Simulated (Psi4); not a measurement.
# HSE06/6-311+G(d,p) run of BN2H5 (SMILES NBN)

Aim: the vertical singlet–triplet gap of BN2H5 at HSE06/6-311+G**, from 2 runs. 

The calculation is run with Psi4 1.11.

1 further run of the same task is left out (it didn't finish).

### 1 The molecule

BN2H5 has 8 atoms, charge 0, and is taken as a singlet. SMILES: `NBN`. The coordinates come from a PBE0-D4/def2-TZVP relaxation.

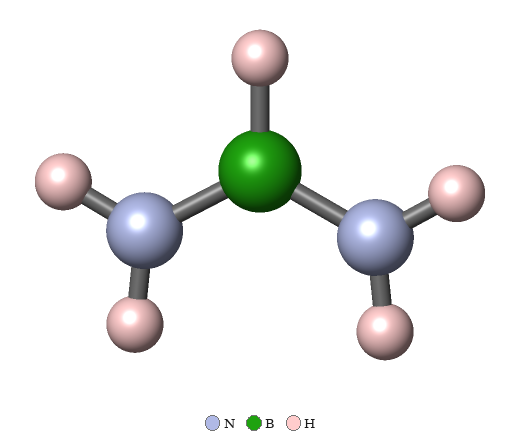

Viewed from a chosen angle; nitrogen light blue, boron green, hydrogen pink.

### 2 Energy and gradient at HSE06/6-311+G(d,p)

Input file run.py:

```python
import psi4

psi4.set_memory('1600 MB')
psi4.set_num_threads(1)
psi4.set_output_file('output.dat', False)

geom = psi4.geometry("""
0 1
N
B 1 1.409065
N 2 1.409045 1 122.9219
H 1 1.004959 2 124.46727 3 0.0012
H 1 1.002429 4 113.64084 2 -179.99443
H 2 1.199838 3 118.5412 1 179.99827
H 3 1.002506 2 121.88451 6 0.0042
H 3 1.004826 7 113.64488 2 -179.99058
units angstrom
symmetry c1
no_reorient
no_com
""")

psi4.set_options({
    'basis': '6-311+G**',
    'puream': True,
    'e_convergence': 1e-09,
    'd_convergence': 1e-08,
    'scf_type': 'pk',
    'dft_radial_points': 99,
    'dft_spherical_points': 590,
})

e_tot, wfn = psi4.gradient("hse06", return_wfn=True)
psi4.oeprop(wfn, "MULLIKEN_CHARGES", "WIBERG_LOWDIN_INDICES", "LOWDIN_CHARGES")
print('gradient / Eh bohr^-1')
print(e_tot.np.round(6))
print(f'energy = {wfn.energy():.10f} Eh')
```

Command:

```console
$ python run.py
```

output.dat:

```text
Psi4 1.11 release

gradient() will perform analytic gradient computation.

   => Loading Basis Set <=

    Name: 6-311+G**
    Role: ORBITAL
    Keyword: BASIS

         ---------------------------------------------------------
                                   SCF
                              RKS Reference
                        1 Threads,   1525 MiB Core
         ---------------------------------------------------------

  ==> Geometry <==

    Molecular point group: c1
    Full point group: C1

    Geometry (in Angstrom), charge = 0, multiplicity = 1:

       Center              X                  Y                   Z               Mass
    ------------   -----------------  -----------------  -----------------  -----------------
         N            0.000006275648     0.426243454310    -1.177250198428    14.003074004430
         B            0.000006275648     0.426243454310     0.231814801572    11.009305360000
         N            0.000006275648    -0.756526091015     0.997624186913    14.003074004430
         H           -0.000011077212    -0.402294602718    -1.745992037434     1.007825032230
         H           -0.000065171379     1.277352264995    -1.706851640374     1.007825032230
         H           -0.000025549826     1.480312688544     0.805006981099     1.007825032230
         H           -0.000081826259    -0.738375840768     1.999965865529     1.007825032230
         H           -0.000059321517    -1.684141226860     0.611352979439     1.007825032230

  Running in c1 symmetry.

  Rotational constants: A =      1.77914  B =      0.30367  C =      0.25940 [cm^-1]
  Rotational constants: A =  53337.32142  B =   9103.90454  C =   7776.55908 [MHz]
  Nuclear repulsion =   68.852588053507361

  Charge       = 0
  Multiplicity = 1
  Electrons    = 24
  Nalpha       = 12
  Nbeta        = 12

  ==> Algorithm <==

  SCF Algorithm Type is PK.
  DIIS enabled.
  MOM disabled.
  Fractional occupation disabled.
  Guess Type is SAD.
  Energy threshold   = 1.00e-09
  Density threshold  = 1.00e-08
  Integral threshold = 1.00e-12

  ==> Primary Basis <==

  Basis Set: 6-311+G**
    Blend: 6-311+G**
    Number of shells: 50
    Number of basis functions: 96
    Number of Cartesian functions: 99
    Spherical Harmonics?: true
    Max angular momentum: 2

  ==> DFT Potential <==

   => LibXC <=

    Version 7.1.2

   => Composite Functional: HSE06 <=

    HSE06 Hyb-GGA Exchange-Correlation Functional

    Deriv               =              1
    GGA                 =           TRUE
    Meta                =          FALSE

    Exchange Hybrid     =           TRUE
    MP2 Hybrid          =          FALSE

   => Exchange Functionals <=

    1.0000   short-range part of the PBE (default w=0 gives PBEh) [omega = 0.1100]
    -0.2500   short-range part of the PBE (default w=0 gives PBEh) [omega = 0.1100]

   => Exact (HF) Exchange <=

    -0.2500            HF,LR [omega = 0.1100]
    0.2500               HF

   => Correlation Functionals <=

    1.0000   Perdew, Burke & Ernzerhof

   => LibXC Density Thresholds  <==

    XC_HYB_GGA_XC_HSE06:  1.00E-15

   => Molecular Quadrature <=

    Radial Scheme          =       TREUTLER
    Pruning Scheme         =           NONE
    Nuclear Scheme         =       TREUTLER

    Blocking Scheme        =         OCTREE
    BS radius alpha        =              1
    Pruning alpha          =              1
    Radial Points          =             99
    Spherical Points       =            590
    Total Points           =         447552
    Total Blocks           =           3186
    Max Points             =            256
    Max Functions          =             96
    Weights Tolerance      =       1.00E-15

  ==> Integral Setup <==

  Using in-core PK algorithm.
   Calculation information:
      Number of atoms:                   8
      Number of AO shells:              50
      Number of primitives:             87
      Number of atomic orbitals:        99
      Number of basis functions:        96

      Integral cutoff                 1.00e-12
      Number of threads:                 1

  Performing in-core PK
  Using 32524488 doubles for integral storage.
  We computed 778739 shell quartets total.
  Whereas there are 813450 unique shell quartets.

  Computing range-separated integrals for PK
  We computed 778739 wK shell quartets total.
  Whereas there are 813450 wK unique shell quartets.

  ==> DiskJK: Disk-Based J/K Matrices <==

    J tasked:                  Yes
    K tasked:                  Yes
    wK tasked:                 Yes
    Omega:               1.100E-01
    Memory [MiB]:              648
    Schwarz Cutoff:          1E-12

  Cached 33.3% of DFT collocation blocks in 0.351 [GiB].

  Minimum eigenvalue in the overlap matrix is 1.2165108231E-03.
  Reciprocal condition number of the overlap matrix is 1.5136464889E-04.
    Using symmetric orthogonalization.

  ==> Pre-Iterations <==

  SCF Guess: Superposition of Atomic Densities via on-the-fly atomic UHF (no occupation information).

   -------------------------
    Irrep   Nso     Nmo
   -------------------------
     A         96      96
   -------------------------
    Total      96      96
   -------------------------

  ==> Iterations <==

                        Total Energy        Delta E     RMS |[F,P]|

   @RKS iter SAD:  -136.60468347648487   -1.36605e+02   0.00000e+00
   @RKS iter   1:  -136.81851254634930   -2.13829e-01   1.15057e-02 ADIIS/DIIS
   @RKS iter   2:  -136.08981961392723    7.28693e-01   1.63044e-02 ADIIS/DIIS
   @RKS iter   3:  -137.33262619728472   -1.24281e+00   6.93272e-04 ADIIS/DIIS
   @RKS iter   4:  -137.33478521878257   -2.15902e-03   2.77656e-04 ADIIS/DIIS
   @RKS iter   5:  -137.33513889039011   -3.53672e-04   7.25655e-05 DIIS
   @RKS iter   6:  -137.33516467991194   -2.57895e-05   1.75278e-05 DIIS
   @RKS iter   7:  -137.33516593220401   -1.25229e-06   1.09473e-06 DIIS
   @RKS iter   8:  -137.33516593751764   -5.31364e-09   2.10617e-07 DIIS
   @RKS iter   9:  -137.33516593765015   -1.32502e-10   1.59245e-07 DIIS
   @RKS iter  10:  -137.33516593774800   -9.78559e-11   1.17096e-08 DIIS
   @RKS iter  11:  -137.33516593774891   -9.09495e-13   4.79491e-10 DIIS
  Energy and wave function converged.

  ==> Post-Iterations <==

   Electrons on quadrature grid:
      Ntotal   =   24.0000002112 ; deviation = 2.112e-07

    Orbital Energies [Eh]
    ---------------------

    Doubly Occupied:

       1A    -14.339606     2A    -14.339597     3A     -6.743259
       4A     -0.873466     5A     -0.843313     6A     -0.523566
       7A     -0.510661     8A     -0.485357     9A     -0.423578
      10A     -0.329087    11A     -0.310472    12A     -0.239456

    Virtual:

      13A     -0.005332    14A      0.011779    15A      0.027048
      16A      0.035470    17A      0.067404    18A      0.088169
      19A      0.090743    20A      0.122904    21A      0.139270
      22A      0.139517    23A      0.142425    24A      0.158633
      25A      0.164129    26A      0.173920    27A      0.206691
      28A      0.210007    29A      0.245904    30A      0.263326
      31A      0.371608    32A      0.374371    33A      0.412184
      34A      0.445352    35A      0.480287    36A      0.522536
      37A      0.549036    38A      0.562259    39A      0.608057
      40A      0.651188    41A      0.673573    42A      0.757687
      43A      0.803764    44A      0.809660    45A      0.826150
      46A      0.844823    47A      0.876249    48A      0.920618
      49A      0.942036    50A      1.070480    51A      1.086836
      52A      1.199505    53A      1.200653    54A      1.220798
      55A      1.352950    56A      1.450054    57A      1.587391
      58A      1.608152    59A      1.624824    60A      1.681488
      61A      1.714237    62A      1.719619    63A      1.789346
      64A      1.855942    65A      1.945590    66A      2.023395
      67A      2.084040    68A      2.105879    69A      2.187373
      70A      2.201561    71A      2.375327    72A      2.376260
      73A      2.493864    74A      2.511666    75A      2.540894
      76A      2.544817    77A      2.578550    78A      2.656550
      79A      2.743284    80A      2.804086    81A      2.805116
      82A      2.860709    83A      2.879324    84A      3.073351
      85A      3.074263    86A      3.169964    87A      3.471532
      88A      3.870734    89A      3.878552    90A      4.592254
      91A      4.794399    92A      4.834585    93A      4.852408
      94A     14.789087    95A     35.698026    96A     35.736363

    Final Occupation by Irrep:
              A
    DOCC [    12 ]
    NA   [    12 ]
    NB   [    12 ]

  @RKS Final Energy:  -137.33516593774891

   => Energetics <=

    Nuclear Repulsion Energy =             68.8525880535073611
    One-Electron Energy =                -321.4097001855838016
    Two-Electron Energy =                 130.5311272174905923
    DFT Exchange-Correlation Energy =     -15.3091810231630632
    Empirical Dispersion Energy =           0.0000000000000000
    VV10 Nonlocal Energy =                  0.0000000000000000
    Total Energy =                       -137.3351659377489113

Computation Completed

Properties will be evaluated at   0.000000,   0.000000,   0.000000 [a0]

Properties computed using the SCF density matrix

 Multipole Moments:

 ------------------------------------------------------------------------------------
     Multipole            Electronic (a.u.)      Nuclear  (a.u.)        Total (a.u.)
 ------------------------------------------------------------------------------------

 L = 1.  Multiply by 2.5417464519 to convert [e a0] to [Debye]
 Dipole X            :          0.0000969           -0.0002338           -0.0001369
 Dipole Y            :          0.0020932           -0.4684780           -0.4663848
 Dipole Z            :          0.0012199           -0.2547841           -0.2535642
 Magnitude           :                                                    0.5308574

 ------------------------------------------------------------------------------------

	total time  =         39 seconds =       0.65 minutes

         ------------------------------------------------------------
                                   SCF GRAD
         ------------------------------------------------------------

  ==> Geometry <==

    Molecular point group: c1
    Full point group: C1

    Geometry (in Angstrom), charge = 0, multiplicity = 1:

       Center              X                  Y                   Z               Mass
    ------------   -----------------  -----------------  -----------------  -----------------
         N            0.000006275648     0.426243454310    -1.177250198428    14.003074004430
         B            0.000006275648     0.426243454310     0.231814801572    11.009305360000
         N            0.000006275648    -0.756526091015     0.997624186913    14.003074004430
         H           -0.000011077212    -0.402294602718    -1.745992037434     1.007825032230
         H           -0.000065171379     1.277352264995    -1.706851640374     1.007825032230
         H           -0.000025549826     1.480312688544     0.805006981099     1.007825032230
         H           -0.000081826259    -0.738375840768     1.999965865529     1.007825032230
         H           -0.000059321517    -1.684141226860     0.611352979439     1.007825032230

  Nuclear repulsion =   68.852588053507361

  ==> Basis Set <==

  Basis Set: 6-311+G**
    Blend: 6-311+G**
    Number of shells: 50
    Number of basis functions: 96
    Number of Cartesian functions: 99
    Spherical Harmonics?: true
    Max angular momentum: 2

  ==> DirectJKGrad: Integral-Direct SCF Gradients <==

    Gradient:                    1
    J tasked:                  Yes
    K tasked:                  Yes
    wK tasked:                 Yes
    Omega:               1.100E-01
    Integrals threads:           1
    Schwarz Cutoff:          1E-12

  ==> DFT Potential <==

   => LibXC <=

    Version 7.1.2

   => Composite Functional: HSE06 <=

    HSE06 Hyb-GGA Exchange-Correlation Functional

    Deriv               =              1
    GGA                 =           TRUE
    Meta                =          FALSE

    Exchange Hybrid     =           TRUE
    MP2 Hybrid          =          FALSE

   => Exchange Functionals <=

    1.0000   short-range part of the PBE (default w=0 gives PBEh) [omega = 0.1100]
    -0.2500   short-range part of the PBE (default w=0 gives PBEh) [omega = 0.1100]

   => Exact (HF) Exchange <=

    -0.2500            HF,LR [omega = 0.1100]
    0.2500               HF

   => Correlation Functionals <=

    1.0000   Perdew, Burke & Ernzerhof

   => LibXC Density Thresholds  <==

    XC_HYB_GGA_XC_HSE06:  1.00E-15

   => Molecular Quadrature <=

    Radial Scheme          =       TREUTLER
    Pruning Scheme         =           NONE
    Nuclear Scheme         =       TREUTLER

    Blocking Scheme        =         OCTREE
    BS radius alpha        =              1
    Pruning alpha          =              1
    Radial Points          =             99
    Spherical Points       =            590
    Total Points           =         447552
    Total Blocks           =           3186
    Max Points             =            256
    Max Functions          =             96
    Weights Tolerance      =       1.00E-15

  -Total Gradient:
     Atom            X                  Y                   Z
    ------   -----------------  -----------------  -----------------
       1       -0.000000086509     0.000026914721     0.001508950432
       2        0.000003431984    -0.002674053637    -0.001432964665
       3        0.000000430821     0.001168012619    -0.000926617088
       4       -0.000000146763     0.001035125580     0.000589573755
       5       -0.000000911785    -0.001140648849     0.000610061177
       6       -0.000001183112     0.000500591504     0.000268824134
       7       -0.000000895719    -0.000098215215    -0.001217430377
       8       -0.000000638472     0.001169127998     0.000592453698

	total time  =          9 seconds =       0.15 minutes

Properties will be evaluated at   0.000000,   0.000000,   0.000000 [a0]
OEProp: No title given, name of density matrix used for the following properties is 'SCF density'
  Mulliken Charges: (a.u.)
   Center  Symbol    Alpha    Beta     Spin     Total
       1     N     3.82930  3.82930  0.00000 -0.65861
       2     B     2.31937  2.31937  0.00000  0.36125
       3     N     3.82929  3.82929  0.00000 -0.65859
       4     H     0.37989  0.37989  0.00000  0.24021
       5     H     0.36716  0.36716  0.00000  0.26567
       6     H     0.52791  0.52791  0.00000 -0.05583
       7     H     0.36717  0.36717  0.00000  0.26566
       8     H     0.37989  0.37989  0.00000  0.24023

   Total alpha = 12.00000, Total beta = 12.00000, Total charge =  0.00000

  Lowdin Charges: (a.u.)
   Center  Symbol    Alpha    Beta     Spin     Total
       1     N     3.55315  3.55315  0.00000 -0.10630
       2     B     2.59422  2.59422  0.00000 -0.18843
       3     N     3.55314  3.55314  0.00000 -0.10627
       4     H     0.45314  0.45314  0.00000  0.09372
       5     H     0.45127  0.45127  0.00000  0.09746
       6     H     0.49067  0.49067  0.00000  0.01867
       7     H     0.45125  0.45125  0.00000  0.09751
       8     H     0.45317  0.45317  0.00000  0.09365

  Total alpha = 12.00000, Total beta = 12.00000, Total charge =  0.00000

  Wiberg Bond Indices using Orthogonal Lowdin Orbitals:

  Irrep: 1 Size: 8 x 8

                 1                   2                   3                   4                   5

    1     0.00000000000000     1.51432559019788     0.14568965937772     0.99140007135564     0.99624893747950
    2     1.51432559019788     0.00000000000000     1.51433805794511     0.08556470052167     0.09047992423780
    3     0.14568965937772     1.51433805794511     0.00000000000000     0.01483603135994     0.01123682458171
    4     0.99140007135564     0.08556470052167     0.01483603135994     0.00000000000000     0.04413066824025
    5     0.99624893747950     0.09047992423780     0.01123682458171     0.04413066824025     0.00000000000000
    6     0.07641985309333     0.84781329346879     0.07642104221387     0.01197429838165     0.00562793178273
    7     0.01123675955959     0.09047867089599     0.99618681330899     0.00064820069087     0.00085535323078
    8     0.01483640259395     0.08558150932729     0.99147295565020     0.00123028255290     0.00064825573358

                 6                   7                   8

    1     0.07641985309333     0.01123675955959     0.01483640259395
    2     0.84781329346879     0.09047867089599     0.08558150932729
    3     0.07642104221387     0.99618681330899     0.99147295565020
    4     0.01197429838165     0.00064820069087     0.00123028255290
    5     0.00562793178273     0.00085535323078     0.00064825573358
    6     0.00000000000000     0.00562850969270     0.01197129892997
    7     0.00562850969270     0.00000000000000     0.04413307520431
    8     0.01197129892997     0.04413307520431     0.00000000000000

  Atomic Valences:

 #  #
 Irrep: 1
      1:    3.750157273657606
      2:    4.228581746594536
      3:    3.750181384437556
      4:    1.149784253102915
      5:    1.149227895286357
      6:    1.035856227563031
      7:    1.149167382583247
      8:    1.149873779992194
```

The script printed:

```text
gradient / Eh bohr^-1
[[-0.000e+00  2.700e-05  1.509e-03]
 [ 3.000e-06 -2.674e-03 -1.433e-03]
 [ 0.000e+00  1.168e-03 -9.270e-04]
 [-0.000e+00  1.035e-03  5.900e-04]
 [-1.000e-06 -1.141e-03  6.100e-04]
 [-1.000e-06  5.010e-04  2.690e-04]
 [-1.000e-06 -9.800e-05 -1.217e-03]
 [-1.000e-06  1.169e-03  5.920e-04]]
energy = -137.3351659377 Eh
```

Wall time 50 s (1 thread of AMD EPYC 7B13 (Zen 3), shared host); peak memory 0.84 GiB.

[end of part 1 of 2]
